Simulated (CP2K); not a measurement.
# GFN0-xTB run of Si2SbH7 (SMILES [SiH3][SiH2][SbH2])

Aim: the energy change on altering one bond length of Si2SbH7 at GFN0-xTB, from 2 runs. 

The calculation is run with CP2K 2026.2.

4 further runs of the same task are left out: 4 set aside as unsound or not needed.

### Step 1. Starting point

Si2SbH7 has 10 atoms, charge 0, and is taken as a singlet. As SMILES, `[SiH3][SiH2][SbH2]`. Geometry: a GFN2-xTB relaxation, a rough one for these elements and not checked as a minimum. This is one conformer, not always the lowest.

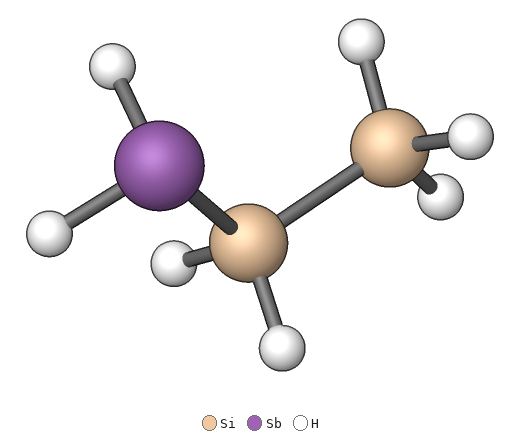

Viewed from a chosen angle; silicon light orange, antimony purple, hydrogen white.

### Step 2. Energy and forces at GFN0-xTB

The input, molecule.xyz:

```xyz
10

Si    -1.590740     0.690780    -0.552100
Si     0.325960    -0.599090    -0.408630
Sb     2.234700     0.469300     0.906710
H     -2.637970     0.059340    -1.353220
H     -1.316290     1.987770    -1.178690
H     -2.177100     0.984180     0.757690
H      0.009800    -1.946650     0.080550
H      0.874030    -0.846280    -1.750740
H      1.360130     0.259660     2.342390
H      2.917490    -1.059010     1.156040
```

The input, run.inp:

```
&GLOBAL
  PROJECT run
  RUN_TYPE ENERGY_FORCE
  PRINT_LEVEL MEDIUM
&END GLOBAL

&FORCE_EVAL
  METHOD Quickstep
  &DFT
    &QS
      METHOD XTB
      EPS_DEFAULT 1.0E-10
      &XTB
        GFN_TYPE 0
        CHECK_ATOMIC_CHARGES F
      &END XTB
    &END QS
    &POISSON
      PERIODIC NONE
      POISSON_SOLVER ANALYTIC
    &END POISSON
    &SCF
      SCF_GUESS ATOMIC
      EPS_SCF 1.0E-07
      MAX_SCF 150
      ADDED_MOS 8
      &DIAGONALIZATION
        ALGORITHM STANDARD
      &END DIAGONALIZATION
      &MIXING
        METHOD DIRECT_P_MIXING
        ALPHA 0.4
      &END MIXING
      &SMEAR ON
        METHOD FERMI_DIRAC
        ELECTRONIC_TEMPERATURE [K] 300
      &END SMEAR
    &END SCF
    &PRINT
      &MOMENTS
        PERIODIC F
        REFERENCE COM
        MAX_MOMENT 1
      &END MOMENTS
      &MO ON
        ENERGIES T
        OCCUPATION_NUMBERS T
        NDIGITS 6
        &EACH
          QS_SCF 0
        &END EACH
        ADD_LAST NUMERIC
      &END MO
      &HIRSHFELD OFF
      &END HIRSHFELD
    &END PRINT
  &END DFT
  &SUBSYS
    &CELL
      ABC 15.6 13.9 14.1
      PERIODIC NONE
    &END CELL
    &TOPOLOGY
      COORD_FILE_NAME molecule.xyz
      COORD_FILE_FORMAT XYZ
      &CENTER_COORDINATES
      &END CENTER_COORDINATES
    &END TOPOLOGY
  &END SUBSYS
  &PRINT
    &FORCES ON
    &END FORCES
  &END PRINT
&END FORCE_EVAL
```

Started as:

```bash
$ OMP_NUM_THREADS=1 cp2k.psmp -i run.inp -o run.out
```

The log of the run:

```text
CP2K| version string:                                       CP2K version 2026.2
[...]
 GLOBAL| Method name                                                        CP2K
[...]
 GLOBAL| Run type                                                   ENERGY_FORCE
[...]
                             - Atoms:                                         10
[...]
                             - Spherical basis functions:                     41
[...]
 Number of electrons:                                                         20
[...]
  Fermi energy:                                                -0.28952604042830
[...]
 TB_DIPOLE| Moment [Debye]          0.26925907       1.25966584      -0.87045581
 TB_DIPOLE| Derivative [a.u.]       0.00000000       0.00000000       0.00000000
[...]
 ENERGY| Total FORCE_EVAL ( QS ) energy [hartree]            -10.174115911071235
 FORCES| Atomic forces [hartree/bohr]
 FORCES|   Atom     x               y               z               |f|
 FORCES|      1  6.04670500E-03 -4.47748388E-03 -1.97302332E-04   7.52658166E-03
 FORCES|      2  1.78946044E-05  1.86575943E-03  9.06652383E-04   2.07446306E-03
 FORCES|      3  3.38240322E-04  2.20151518E-03  1.14056261E-04   2.23026555E-03
 FORCES|      4 -1.15898071E-03  6.63436850E-04  1.39518401E-04   1.34270254E-03
 FORCES|      5 -5.66415586E-04 -2.92540928E-04  5.08298153E-04   8.15336631E-04
 FORCES|      6 -1.80504265E-04  2.03177273E-04 -7.29664058E-04   7.78634979E-04
 FORCES|      7 -8.85483489E-05  2.08284503E-03 -1.38452728E-03   2.50259865E-03
 FORCES|      8 -2.85262260E-03 -3.54886766E-04  1.51004617E-03   3.24709713E-03
 FORCES|      9 -9.91461761E-05 -1.29840942E-03 -1.24495633E-03   1.80155856E-03
 FORCES|     10 -1.45662224E-03 -5.93412752E-04  3.77878632E-04   1.61761531E-03
 FORCES| Sum    -1.12323345E-16 -5.43185288E-17 -6.77084257E-17
 FORCES| Total atomic force                                       1.41955864E-16
[...]
```

It took 0.82 s on 1 thread of Intel Xeon 6975P-C (Granite Rapids), shared host; peak memory 0.19 GiB.

### Step 3. The distorted shape, same level

The input, molecule.xyz:

```xyz
10

Si    -3.507433     1.980645    -0.695569
Si     0.325960    -0.599090    -0.408630
Sb     2.234700     0.469300     0.906710
H     -4.554663     1.349205    -1.496689
H     -3.232983     3.277635    -1.322159
H     -4.093793     2.274045     0.614221
H      0.009800    -1.946650     0.080550
H      0.874030    -0.846280    -1.750740
H      1.360130     0.259660     2.342390
H      2.917490    -1.059010     1.156040
```

The input, mol.inp:

```
&GLOBAL
   PROJECT_NAME mol
   RUN_TYPE ENERGY_FORCE
   PRINT_LEVEL MEDIUM
&END

&FORCE_EVAL
   METHOD QS
   &DFT
      CHARGE 0
      MULTIPLICITY 1
      &QS
         METHOD XTB
         EPS_DEFAULT 1.0E-10
         &XTB
            GFN_TYPE 0
            CHECK_ATOMIC_CHARGES F
         &END
      &END
      &POISSON
         PERIODIC NONE
         POISSON_SOLVER ANALYTIC
      &END
      &SCF
         SCF_GUESS ATOMIC
         EPS_SCF 1.0E-07
         MAX_SCF 150
         ADDED_MOS 8
         &DIAGONALIZATION
            ALGORITHM STANDARD
         &END
         &MIXING
            METHOD DIRECT_P_MIXING
            ALPHA 0.4
         &END
         &SMEAR ON
            METHOD FERMI_DIRAC
            ELECTRONIC_TEMPERATURE [K] 300
         &END
      &END
      &PRINT
         &MOMENTS
            PERIODIC F
            REFERENCE COM
            MAX_MOMENT 1
         &END
         &MO ON
            ENERGIES T
            OCCUPATION_NUMBERS T
            NDIGITS 6
            &EACH
               QS_SCF 0
            &END
            ADD_LAST NUMERIC
         &END
         &HIRSHFELD OFF
         &END
      &END
   &END
   &SUBSYS
      &CELL
         ABC [angstrom] 17.5 15.2 14.1
         PERIODIC NONE
      &END
      &TOPOLOGY
         COORD_FILE_NAME molecule.xyz
         COORD_FILE_FORMAT XYZ
         &CENTER_COORDINATES
         &END
      &END
   &END
   &PRINT
      &FORCES ON
      &END
   &END
&END
```

Started as:

```bash
$ OMP_NUM_THREADS=1 cp2k.psmp mol.inp > mol.out
```

The log of the run:

```text
CP2K| version string:                                       CP2K version 2026.2
[...]
 GLOBAL| Method name                                                        CP2K
[...]
 GLOBAL| Run type                                                   ENERGY_FORCE
[...]
                             - Atoms:                                         10
[...]
                             - Spherical basis functions:                     41
[...]
 Number of electrons:                                                         20
[...]
  Fermi energy:                                                -0.32249486476371
[...]
 TB_DIPOLE| Moment [Debye]          8.59989269      -3.53728382       0.14702015
 TB_DIPOLE| Derivative [a.u.]       0.00000000       0.00000000       0.00000000
[...]
 ENERGY| Total FORCE_EVAL ( QS ) energy [hartree]            -10.069327965840380
 FORCES| Atomic forces [hartree/bohr]
 FORCES|   Atom     x               y               z               |f|
 FORCES|      1  7.65694445E-04  6.75299618E-04  9.02630819E-05   1.02492194E-03
 FORCES|      2  1.67135161E-02 -1.03711523E-02  1.47598790E-03   1.97251353E-02
 FORCES|      3 -3.79758007E-03  5.99765553E-03  1.38955136E-04   7.10019682E-03
 FORCES|      4  2.87187561E-03  2.53116599E-03  2.82814749E-03   4.75950512E-03
 FORCES|      5 -1.54137467E-03 -4.89762488E-03  2.49308827E-03   5.70771885E-03
 FORCES|      6  1.61932288E-03 -8.77949746E-04 -5.15752173E-03   5.47658952E-03
 FORCES|      7 -5.42427867E-03  6.83095461E-03 -3.18403503E-03   9.28562433E-03
 FORCES|      8 -9.13641183E-03  2.43656457E-03  2.40266764E-03   9.75621237E-03
 FORCES|      9  8.09314998E-05 -1.18818397E-03 -1.05693367E-03   1.59230645E-03
 FORCES|     10 -2.15169528E-03 -1.13672939E-03 -3.06190823E-05   2.43369756E-03
 FORCES| Sum     1.69135539E-17 -8.84708973E-17  1.98680048E-17
 FORCES| Total atomic force                                       9.22383087E-17
[...]
```

Run time: 0.86 s. Hardware: 1 thread of Intel Xeon 6975P-C (Granite Rapids), shared host; peak memory 0.19 GiB.

### Step 4. Outcome

Level: GFN0-xTB.

| quantity | value |
| --- | --- |
| first shape: total energy | -10.17412 Eh |
| first shape: dipole moment (from atomic charges alone) | 1.55 D |
| first shape: HOMO energy | -10.11 eV |
| first shape: LUMO energy | -6.98 eV |
| first shape: HOMO–LUMO gap | 3.13 eV |
| first shape: dispersion energy | -9.47 kJ/mol |
| first shape: largest force on an atom | 0.387 eV/Å |
| distorted shape: total energy | -10.06933 Eh |
| distorted shape: dipole moment (from atomic charges alone) | 9.30 D |
| distorted shape: HOMO energy | -8.85 eV |
| distorted shape: LUMO energy | -8.70 eV |
| distorted shape: HOMO–LUMO gap | 0.14 eV |
| distorted shape: dispersion energy | -7.75 kJ/mol |
| distorted shape: largest force on an atom | 1.014 eV/Å |
| energy change with the Si1–Si2 bond stretched from 2.315 to 4.629 Å | 2.851 eV |

**Reading.** One bond (distorted shape) is far stretched, which a spin-restricted single reference describes badly. With the Si1–Si2 bond stretched from 2.315 to 4.629 Å the energy rises by 2.85 eV (275 kJ/mol). The first shape isn't relaxed at this level, so the change isn't measured from a minimum. A restricted reference can't describe the breaking bond well at this length. The largest force (first shape) is 0.39 eV/Å: the shape isn't a stationary point for this species at this level. The dipole (first shape) comes from point charges on the atoms alone, without atomic dipoles, so it is partial. The dipole (distorted shape) comes from point charges on the atoms alone, without atomic dipoles, so it is partial.
